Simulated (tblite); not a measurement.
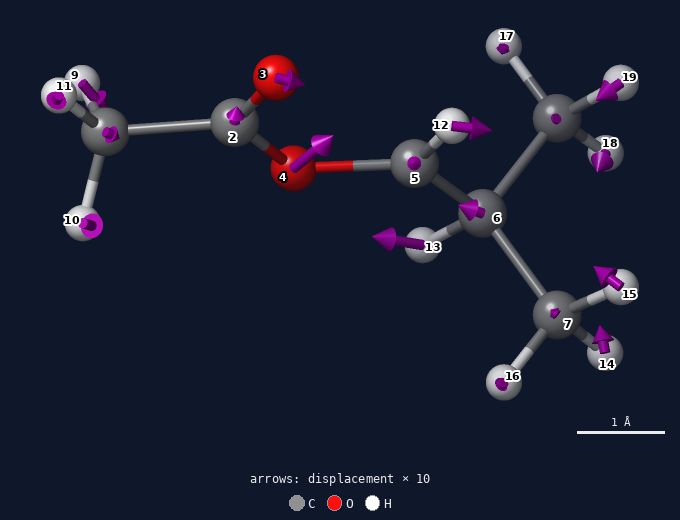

A relaxation of C6H11O2 (multiplicity 2). The starting structure is drawn; purple arrows show the displacements, 10 times their true length. The two geometries are superimposed by the best rigid fit.

The picture is a ball-and-stick view, seen at a tilt.

The calculation used tblite 0.8.0, GFN2-xTB geometry optimisation, gas phase. 

> Describe the change and its energy.

The largest move after the best rigid fit is that of an O atom, 0.078 Å. Largest moves by element: O 0.078 Å, H 0.068 Å, C 0.033 Å. Near-neighbour distances that change, for instance: C–O 1.395 → 1.345 Å, C–H 1.108 → 1.087 Å, C–C 1.498 → 1.480 Å, C–O 1.227 → 1.209 Å. Among the angles between lasting bonds that change: C–O–C 115.8° → 120.3°, O–C–O 127.6° → 123.1°, C–C–O 123.0° → 126.3°. Over 35 geometry steps the energy falls by 0.143 eV.

Time and hardware: the GFN2-xTB geometry optimisation behind this (19 atoms in its input) took 0.18 s (wall time) on one thread of Arm Neoverse V2, with a peak memory of 0.18 GiB. The host was shared with other jobs, which can slow a run.
